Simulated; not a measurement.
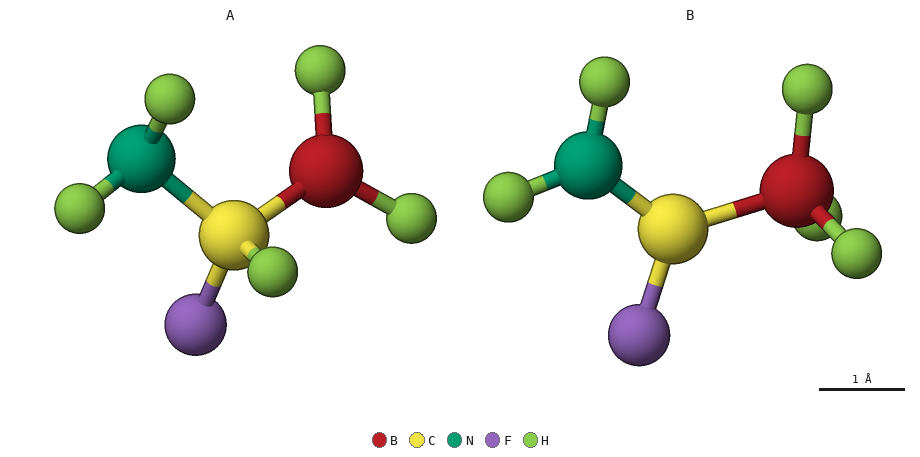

Two geometries of CH5BFN (coarse preliminary run), drawn at one scale. One is the start of a relaxation, the other its converged end. The picture is a ball-and-stick view, seen at a tilt.

All numbers below come from RKS PBE-D4/def2-SVP. Set-up: force threshold 0.03 eV/Å; at most 200 steps.

Question: Which geometry has the lower energy?

Answer: Structure B is the relaxed one. The start comes from a force field. An H atom moves most after the best rigid fit: 1.59 Å. By element the largest moves are H 1.59 Å, F 0.50 Å, B 0.50 Å, C 0.27 Å, N 0.18 Å. Some distances before and after: C–H 1.142 → 2.228 Å, B–H 2.179 → 1.238 Å, C–N 1.450 → 1.325 Å, H–N 1.110 → 1.021 Å. New bonds form: B–H (2.18 → 1.24 Å). Bonds break: C–H (1.14 → 2.23 Å). Among the angles between lasting bonds that change: H–N–H 102.0° → 119.9°, B–C–N 109.6° → 127.0°, C–N–H 106.1° → 122.4°. The energy falls by 28.4 kcal/mol in 29 geometry steps. Largest force component: 1.9 eV/Å at the start, 0.014 eV/Å at the end. Cost: 43 s on 2 threads of Arm Neoverse V1, on a shared host.
